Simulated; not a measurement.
# Ga2B3: structure types compared, part 2 of 4

Which of 2 starting structures gives the lowest energy for Ga2B3? Each is relaxed alike.

DFT PBE, scalar-relativistic, plane waves, PAW. Earlier steps stand in the parts before.

**4. Full relaxation (candidate A)**

Input file input.yaml:

```yaml
crystal:
  lattice:
    - [3.1231464318, 0.0, 0.0]
    - [-1.5615732159, 2.7047241497, 0.0]
    - [0.0, 0.0, 6.558365451]
  atoms:
    - { symbol: Ga, position: [0.3333333333, 0.6666666667, 0.1929961923] }
    - { symbol: Ga, position: [0.6666666667, 0.3333333333, 0.8070038077] }
    - { symbol: B, position: [0.0, 0.0, 0.0] }
    - { symbol: B, position: [0.3333333333, 0.6666666667, 0.5124133084] }
    - { symbol: B, position: [0.6666666667, 0.3333333333, 0.4875866916] }
basis:
  ecutwfc: 420
kpoints:
  mp_grid: { grid: [12, 12, 6] }
hamiltonian:
  xc: pbe
scf:
  occupations: { method: gaussian, width: 0.1 }
output:
  forces: true
  stress: true
  eigenvalues: true
relax:
  adjacent_minimum: "off"
  f_tol: 0.01
  max_steps: 80
  cell: { stress_tol: 0.05 }
```

The run is started by

```bash
> dft run input.yaml --threads 1 --pin off --max-ram 2560MiB --backend cpu --events-out ev --progress --plain --runs-dir out
```

Log:

```text
Warning: RAYON_NUM_THREADS=1 ignored (pool sized by the plan → 1); use --threads N
Engine: dft, x86_64-unknown-linux-gnu
Pseudopotentials: kind: paw
Pseudopotential: Ga, paw, valence charge 13, recommended cutoff 420 eV (normal), Ga.paw
Pseudopotential: B, paw, valence charge 3, recommended cutoff 420 eV (normal), B.paw
Functional definition: PBE
  parameter kappa = 0.804
  parameter beta = 0.06672455060314922
  exchange = pbe_x(kappa = kappa, mu = beta*pi^2/3)
  correlation = pbe_c(beta = beta)
Crystal: 5 atoms, lattice volume = 55.400 Å³
Basis set: ecut = 420 eV, 1065 PW (Γ), exchange–correlation on 48×48×90 points (8 copies of the dense FFT grid, shifted against one another)
Bands: 23, of which v1, the nominal top of the filled ones, is band 18 counted from 1 (17 counted from 0)
Symmetry: 12 space group operations
Space group: P-3m1 (ITA 164), of the structure as read, at distance tolerance 3.8e-5 Å
k-points: 100 of 864
Non-local potential: Ga, projectors of the file, l = 0: 2, l = 1: 2, l = 2: 3, l = 3: 1
Non-local potential: B, projectors of the file, l = 0: 2, l = 1: 2, l = 2: 1
PAW form: soft (Blöchl's): semilocal exchange-correlation on the pseudo side does not see the compensation charge
PAW one-centre angular grid: Ga, 590 points (default); XC on 64 Gauss nodes
PAW one-centre angular grid: B, 110 points (default); XC on 64 Gauss nodes
Initial density: superposition of atomic densities (neutral atoms: chi_scale 0, normalization atom), corrected by the library's trained network
Initial wavefunctions: pseudopotential atomic-orbital guess
Functional: x = pbe(κ = 0.804, μ = 0.2195149727645171), c = pbe(β = 0.06672455060314922)
SCF iter   1: F=—  HF=-8031.217290 eV  |F-HF|=—  |Δ(HF+E_count)|=         —  Δρ=3.29e-3  dr2=1.57e-2  ethr=1.77e-3  ⟨swp⟩=5.2  Hψ=10137  notcnv=0
preconditioner: auto → Kerker (q_TF=auto, 2.527 Å⁻¹)  [metal: Δε(μ)=0.006 eV  Ē_g=15.074 eV  σ=0.100 eV  W_gap=0.04  n_scr=22 (ndim 8)  ℏωp=29.5 eV  f_vac=0.000  D(μ)=1.13/eV (n_scr^D=4)]
SCF iter   2: F=—  HF=-8031.214544 eV  |F-HF|=—  |Δ(HF+E_count)|=   2.75e-3  Δρ=2.03e-3  dr2=4.71e-3  ethr=4.48e-5  ⟨swp⟩=1.0  Hψ=3101  notcnv=0
SCF iter   3: F=—  HF=-8031.214333 eV  |F-HF|=—  |Δ(HF+E_count)|=   2.11e-4  Δρ=1.05e-3  dr2=5.43e-4  ethr=1.35e-5  ⟨swp⟩=2.2  Hψ=3790  notcnv=0
SCF iter   4: F=—  HF=-8031.213892 eV  |F-HF|=—  |Δ(HF+E_count)|=   4.41e-4  Δρ=3.15e-4  dr2=7.54e-5  ethr=1.55e-6  ⟨swp⟩=2.1  Hψ=3743  notcnv=0
SCF iter   5: F=—  HF=-8031.213901 eV  |F-HF|=—  |Δ(HF+E_count)|=   9.11e-6  Δρ=1.27e-4  dr2=8.43e-6  ethr=2.16e-7  ⟨swp⟩=2.7  Hψ=3661  notcnv=0
SCF iter   6: F=—  HF=-8031.213903 eV  |F-HF|=—  |Δ(HF+E_count)|=   1.35e-6  Δρ=4.17e-5  dr2=7.27e-7  ethr=2.41e-8  ⟨swp⟩=2.0  Hψ=3790  notcnv=0
SCF iter   7: F=-8031.213902 eV  HF=-8031.213902 eV  |F-HF|=1.74e-8  |Δ(HF+E_count)|=   1.72e-7  Δρ=1.08e-5  dr2=3.36e-8  ethr=2.86e-10  ⟨swp⟩=7.3  Hψ=10206  notcnv=0
SCF 1 converged in 7 iterations: F = -8031.213902 eV  dr2 = 3.36e-8
relax step   1: F+E_penalty+E_count = -8031.21390234 eV  Δ(F+E_penalty+E_count) = +0.000e0 eV  max|allowed force component| = 4.398e-2 eV/Å  Δτ_max = 0.0000 Å  P = +0.200 GPa  Ω = 55.400 Å³  (7 SCF iters, dr2 threshold 1.00e-7 eV, accepted)
Crystal: 5 atoms, lattice volume = 55.503 Å³
Initial density: handed on by an earlier stage of this run
Initial wavefunctions: those handed on with the density
iter 1 solved again at ethr=2.93e-7 eV; its pass at ethr=3.10e-3 eV (dr2=1.02e-4 eV) is discarded
SCF iter   1: F=—  HF=-8031.214026 eV  |F-HF|=—  |Δ(HF+E_count)|=         —  Δρ=3.57e-4  dr2=1.08e-4  ethr=2.93e-7  ⟨swp⟩=2.6  Hψ=11155  notcnv=0
preconditioner: auto → Kerker (q_TF=auto, 2.526 Å⁻¹)  [metal: Δε(μ)=0.012 eV  Ē_g=15.076 eV  σ=0.100 eV  W_gap=0.07  n_scr=22 (ndim 8)  ℏωp=29.5 eV  f_vac=0.000  D(μ)=1.10/eV (n_scr^D=2)]
SCF iter   2: F=—  HF=-8031.214019 eV  |F-HF|=—  |Δ(HF+E_count)|=   7.84e-6  Δρ=1.83e-4  dr2=2.08e-5  ethr=2.93e-7  ⟨swp⟩=1.0  Hψ=2302  notcnv=0
SCF iter   3: F=—  HF=-8031.214013 eV  |F-HF|=—  |Δ(HF+E_count)|=   5.08e-6  Δρ=4.39e-5  dr2=1.25e-6  ethr=5.94e-8  ⟨swp⟩=2.3  Hψ=3222  notcnv=0
SCF iter   4: F=—  HF=-8031.214013 eV  |F-HF|=—  |Δ(HF+E_count)|=   2.57e-7  Δρ=1.89e-5  dr2=1.95e-7  ethr=6.75e-10  ⟨swp⟩=5.6  Hψ=10599  notcnv=0
SCF iter   5: F=-8031.214013 eV  HF=-8031.214013 eV  |F-HF|=6.81e-9  |Δ(HF+E_count)|=   1.27e-7  Δρ=6.55e-6  dr2=4.17e-8  ethr=5.57e-10  ⟨swp⟩=4.2  Hψ=7965  notcnv=0
SCF 2 converged in 5 iterations: F = -8031.214013 eV  dr2 = 4.17e-8
relax step   2: F+E_penalty+E_count = -8031.21401304 eV  Δ(F+E_penalty+E_count) = -1.107e-4 eV  max|allowed force component| = 7.079e-3 eV/Å  Δτ_max = 0.0027 Å  P = +0.041 GPa  Ω = 55.503 Å³  energy of the carried Pulay correction = -1.130e-4 eV  (5 SCF iters, dr2 threshold 2.36e-7 eV, accepted)
Crystal: 5 atoms, lattice volume = 55.533 Å³
iter 1 solved again at ethr=9.68e-9 eV; its pass at ethr=3.10e-3 eV (dr2=3.39e-6 eV) is discarded
SCF iter   1: F=—  HF=-8031.213985 eV  |F-HF|=—  |Δ(HF+E_count)|=         —  Δρ=7.79e-5  dr2=3.41e-6  ethr=9.68e-9  ⟨swp⟩=2.0  Hψ=11499  notcnv=0
preconditioner: auto → Kerker (q_TF=auto, 2.526 Å⁻¹)  [metal: Δε(μ)=0.012 eV  Ē_g=15.071 eV  σ=0.100 eV  W_gap=0.07  n_scr=22 (ndim 8)  ℏωp=29.5 eV  f_vac=0.000  D(μ)=1.10/eV (n_scr^D=2)]
SCF iter   2: F=—  HF=-8031.213994 eV  |F-HF|=—  |Δ(HF+E_count)|=   9.39e-6  Δρ=4.54e-5  dr2=1.06e-6  ethr=9.68e-9  ⟨swp⟩=1.7  Hψ=2756  notcnv=0
SCF iter   3: F=—  HF=-8031.213994 eV  |F-HF|=—  |Δ(HF+E_count)|=   1.01e-7  Δρ=1.50e-5  dr2=1.16e-7  ethr=3.03e-9  ⟨swp⟩=2.0  Hψ=4002  notcnv=0
SCF iter   4: F=—  HF=-8031.213994 eV  |F-HF|=—  |Δ(HF+E_count)|=   7.92e-8  Δρ=4.72e-6  dr2=2.41e-8  ethr=3.31e-10  ⟨swp⟩=2.0  Hψ=3988  notcnv=0
SCF iter   5: F=-8031.213994 eV  HF=-8031.213994 eV  |F-HF|=5.51e-10  |Δ(HF+E_count)|=   2.52e-9  Δρ=1.75e-6  dr2=2.42e-9  ethr=6.02e-11  ⟨swp⟩=4.2  Hψ=7060  notcnv=0
SCF 3 converged in 5 iterations: F = -8031.213994 eV  dr2 = 2.42e-9
relax step   3: F+E_penalty+E_count = -8031.21399430 eV  Δ(F+E_penalty+E_count) = +1.874e-5 eV  max|allowed force component| = 2.429e-3 eV/Å  Δτ_max = 0.0009 Å  P = +0.000 GPa  Ω = 55.533 Å³  energy of the carried Pulay correction = -1.454e-4 eV  (5 SCF iters, dr2 threshold 2.11e-8 eV, accepted)
Initial wavefunctions: pseudopotential atomic-orbital guess (no wavefunctions were taken with the density)
iter 1 solved again at ethr=3.61e-7 eV; its pass at ethr=3.10e-3 eV (dr2=1.26e-4 eV) is discarded
SCF iter   1: F=—  HF=-8031.214014 eV  |F-HF|=—  |Δ(HF+E_count)|=         —  Δρ=1.78e-4  dr2=3.66e-7  ethr=3.61e-7  ⟨swp⟩=2.5  Hψ=14782  notcnv=0
preconditioner: auto → Kerker (q_TF=auto, 2.526 Å⁻¹)  [metal: Δε(μ)=0.012 eV  Ē_g=15.070 eV  σ=0.100 eV  W_gap=0.07  n_scr=22 (ndim 8)  ℏωp=29.5 eV  f_vac=0.000  D(μ)=1.10/eV (n_scr^D=2)]
SCF iter   2: F=—  HF=-8031.214096 eV  |F-HF|=—  |Δ(HF+E_count)|=   8.24e-5  Δρ=9.05e-5  dr2=9.75e-8  ethr=1.05e-9  ⟨swp⟩=2.3  Hψ=3819  notcnv=0
SCF iter   3: F=—  HF=-8031.214121 eV  |F-HF|=—  |Δ(HF+E_count)|=   2.46e-5  Δρ=5.79e-6  dr2=5.00e-9  ethr=2.79e-10  ⟨swp⟩=2.0  Hψ=3299  notcnv=0
SCF iter   4: F=—  HF=-8031.214121 eV  |F-HF|=—  |Δ(HF+E_count)|=   5.14e-8  Δρ=5.49e-7  dr2=2.42e-10  ethr=1.43e-11  ⟨swp⟩=2.0  Hψ=3990  notcnv=0
SCF iter   5: F=—  HF=-8031.214121 eV  |F-HF|=—  |Δ(HF+E_count)|=  2.61e-10  Δρ=2.63e-7  dr2=6.68e-11  ethr=1.00e-12  ⟨swp⟩=4.2  Hψ=8121  notcnv=0
SCF iter   6: F=-8031.214121 eV  HF=-8031.214121 eV  |F-HF|=3.64e-12  |Δ(HF+E_count)|=  6.37e-12  Δρ=5.45e-8  dr2=5.26e-12  ethr=1.00e-12  ⟨swp⟩=4.0  Hψ=7542  notcnv=0
SCF 4 converged in 6 iterations: F = -8031.214121 eV  dr2 = 5.26e-12
relax step   4: F+E_penalty+E_count = -8031.21412092 eV  Δ(F+E_penalty+E_count) = -1.266e-4 eV  max|allowed force component| = 2.434e-3 eV/Å  Δτ_max = 0.0000 Å  P = +0.003 GPa  Ω = 55.533 Å³  stress off target by 9.15e-3 GPa  SCF on the basis re-selected at this cell (its energy is not comparable with the rows above)  (6 SCF iters)
basis re-selected at this cell: Δ(F+E_penalty+E_count) = -1.266e-4 eV, ΔP = +0.002 GPa vs the last step (what re-selecting the basis moved, of the pressure what is left beyond the Pulay correction that the steps carried, after the strain that the cell walked since its last selection, with what the two solves' SCF thresholds leave and, on support functions, any second-order correction that the steps lacked; it is no measure of the basis error at this ecutwfc). This SCF's stress stands 9.15e-3 GPa from its target on what of the cell is left free (relax.cell.stress_tol is 5.00e-2 GPa) and its largest allowed force component is 2.43e-3 eV/Å (relax.f_tol is 1.00e-2 eV/Å): within both
SCF converged after 6 iterations
Free energy (F): -8031.214121 eV
Harris-Foulkes:  -8031.214121 eV  (|F-HF|=3.64e-12)
Internal energy: -8031.208629 eV  (E = F + TS)
E sigma→0 (E₀):  -8031.211375 eV
Entropy (-TS):   -0.005492 eV (-1.098 meV/atom)
Fermi energy:    10.157700 eV
--- Per-component energies (eV) ---
  E_band       = -17.504193
  E_kinetic    = 371.345858
  E_local      = -3864.871798  (includes V_loc(G=0)·N_el)
  E_nonlocal   = 885.300763
  E_hartree    = 1824.570256
  E_xc         = -233.131089
  E_vxc        = -228.675958  (∫ρ·V_xc dr)
  E_paw        = -4213.016996  (= ΣΔE_a)
  E_vpaw       = -829.743446  (= ΣTr[D̂ρ^β])
  E_aug_tail   = -0.000231  (compensation charges beyond the density's cutoff)
  E_ewald      = -2801.405393
  E_smearing   = -0.005492  (= −TS)
  E_closure    = -0.000000  (closes the sum)
  Σ components = -8031.214121   (vs F -8031.214121, Δ=0.00e0)
--- Forces (eV/Å), atoms counted from 1 ---
  atom   1  Ga     0.00000000     0.00000000    -0.00243378
  atom   2  Ga    -0.00000000    -0.00000000     0.00243378
  atom   3  B      0.00000000    -0.00000000     0.00000000
  atom   4  B     -0.00000000     0.00000000     0.00112748
  atom   5  B      0.00000000    -0.00000000    -0.00112748
  max |Σ_I F_I| component: 7.40e-17 eV/Å
--- Stress (GPa, compression-positive) ---
       -0.000675       0.000000       0.000000
       -0.000000      -0.000675      -0.000000
        0.000000      -0.000000       0.009146
  P = ⅓ Tr σ = 0.0026 GPa (0.026 kbar)
--- Band table (eV; the first three rows and the last of 100) ---
  k-point 0: bands = ["-4.7971", "-4.7762", "-4.7309", "-4.7309", "-4.6757", "-4.6757", "-4.6231", "-4.6231", "-4.5495", "-4.5495", "-2.9418", "-0.3051", "0.9157", "8.2293", "10.7160", "10.7160", "11.7434", "12.6905", "12.6905", "17.4747", "17.4747", "17.7173", "17.7189"]
  k-point 1: bands = ["-4.8063", "-4.7626", "-4.7315", "-4.7315", "-4.6758", "-4.6758", "-4.6218", "-4.6218", "-4.5502", "-4.5502", "-2.8618", "-0.8384", "1.6234", "7.3823", "10.7144", "10.7144", "12.6795", "12.7078", "12.7078", "17.3697", "17.3697", "17.7113", "17.7249"]
  k-point 2: bands = ["-4.8152", "-4.7449", "-4.7327", "-4.7327", "-4.6760", "-4.6760", "-4.6190", "-4.6190", "-4.5516", "-4.5516", "-2.6227", "-1.5564", "2.8640", "5.8625", "10.7114", "10.7114", "12.7435", "12.7435", "14.4253", "17.1703", "17.1703", "17.7064", "17.7289"]
  k-point 99: bands = ["-4.8611", "-4.7659", "-4.7659", "-4.6660", "-4.6516", "-4.6516", "-4.6307", "-4.5966", "-4.5782", "-4.5782", "2.9311", "2.9311", "3.9177", "4.3770", "4.3770", "5.2022", "8.9104", "9.6498", "9.6498", "11.6775", "11.6775", "14.7369", "20.5802"]
--- Relaxed structure (3 steps of the walk, 3 accepted, 1 SCFs on fresh bases) ---
  F+E_penalty+E_count = -8031.21412092 eV   max|allowed force component| = 2.434e-3 eV/Å   (the final SCF, on the basis selected at the relaxed cell)
  cell:  # Å, volume = 55.5327 Å³
    - [3.1258258924462297, 2.5245414305831666e-33, -4.628325956069138e-33]
    - [-1.5629129462231148, 2.707044630665599, 1.5335028367884343e-19]
    - [-1.0602682685194204e-32, 3.7184095187530497e-19, 6.562786527972468]
  atoms:
    - { symbol: Ga, position: [0.3333333333333333, 0.6666666666666666, 0.1927692516901135] }
    - { symbol: Ga, position: [0.6666666666666665, 0.3333333333333333, 0.8072307483098867] }
    - { symbol: B, position: [9.202118740794309e-35, 4.272369020572076e-35, 1.3225273042022245e-20] }
    - { symbol: B, position: [0.3333333333333333, 0.6666666666666666, 0.5118538300610475] }
    - { symbol: B, position: [0.6666666666666665, 0.3333333333333333, 0.48814616993895266] }
```

It took 15 s on 1 thread of Intel Xeon 6975P-C (Granite Rapids), shared host; peak memory 0.46 GiB.

Step by step:

```
step  E - E(step 1) (eV/cell)  largest force component (eV/Å)  pressure (GPa)  volume (Å³)
   1                   0.0000                          0.0440            0.20        55.40
   2                  -0.0001                          0.0071            0.04        55.50
   3                  -0.0001                          0.0024            0.00        55.53
   4                  -0.0002                          0.0024            0.00        55.53
```

Step 1 is the start. Step 4 repeats the geometry before it on a plane-wave basis chosen anew for that cell, so its energy need not be comparable with the rows above.

|  | before | after | change |
| --- | --- | --- | --- |
| a (Å) | 3.123 | 3.126 | +0.1 % |
| b (Å) | 3.123 | 3.126 | +0.1 % |
| c (Å) | 6.558 | 6.563 | +0.1 % |
| volume (Å³/atom) | 11.08 | 11.11 | +0.2 % |
| shortest distance (Å) | 1.810 | 1.811 | 0.0 % |
| space group (0.01 Å) | P-3m1 | P-3m1 | same |

Forces and stress were held to the start's 12 operations: a distortion of lower symmetry was not tested.

**5. A run with other settings**

Input file input.yaml:

```yaml
crystal:
  lattice:
    - [3.1258258924, 0.0, 0.0]
    - [-1.5629129462, 2.7070446307, 0.0]
    - [0.0, 0.0, 6.562786528]
  atoms:
    - { symbol: Ga, position: [0.3333333333, 0.6666666667, 0.1927692517] }
    - { symbol: Ga, position: [0.6666666667, 0.3333333333, 0.8072307483] }
    - { symbol: B, position: [0.0, 0.0, 0.0] }
    - { symbol: B, position: [0.3333333333, 0.6666666667, 0.5118538301] }
    - { symbol: B, position: [0.6666666667, 0.3333333333, 0.4881461699] }
basis:
  ecutwfc: 420
kpoints:
  mp_grid: { grid: [12, 12, 6], kspacing: 0.3 }
hamiltonian:
  xc: pbe
scf:
  occupations: { method: gaussian, width: 0.1 }
  max_iter: 50
output:
  forces: true
  eigenvalues: true
  stress: true
```

The run is started by

```bash
> dft run input.yaml --threads 1 --pin off --max-ram 2560MiB --backend cpu --events-out ev --progress --plain --runs-dir out
```

Log:

```text
Error: invalid value for `kpoints.mp_grid.kspacing`: mutually exclusive with `grid` — set one or the other
```

Run time: 0.05 s. Hardware: 1 thread of Intel Xeon 6975P-C (Granite Rapids), shared host; peak memory 0.087 GiB.

**6. Reading the log**

Nothing was computed: the input was turned down at the start. Its message: «invalid value for `kpoints.mp_grid.kspacing`: mutually exclusive with `grid` — set one or the other»

Look at the input: kpoints.mp_grid.kspacing is 0.3. No mesh follows from the k-point block as it stands.

Remedy: delete kpoints.mp_grid.kspacing.

**7. Candidate B: random cell with space group P-62m (No. 189)**

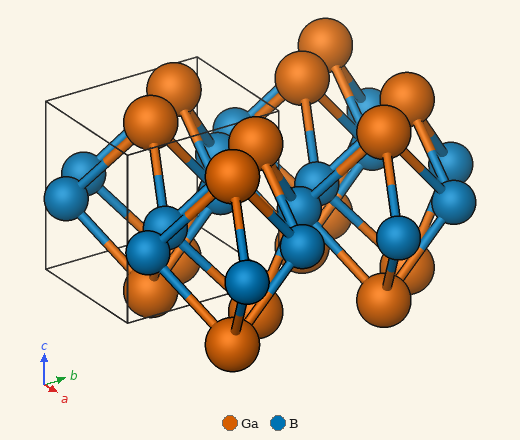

The start of candidate B, seen slightly off an axis (gallium orange, boron blue); 2×2×1 cells, with atoms on the faces drawn twice.

```
Ga B
1.0
     4.56427    0.00000    0.00000
    -2.28213    3.95277    0.00000
     0.00000    0.00000    3.34054
Ga B
2 3
Direct
  0.66667 0.33333 0.00000
  0.33333 0.66667 0.00000
  0.25000 0.00000 0.50000
  0.00000 0.25000 0.50000
  0.75000 0.75000 0.50000
```

(Continued in part 3 of 4.)
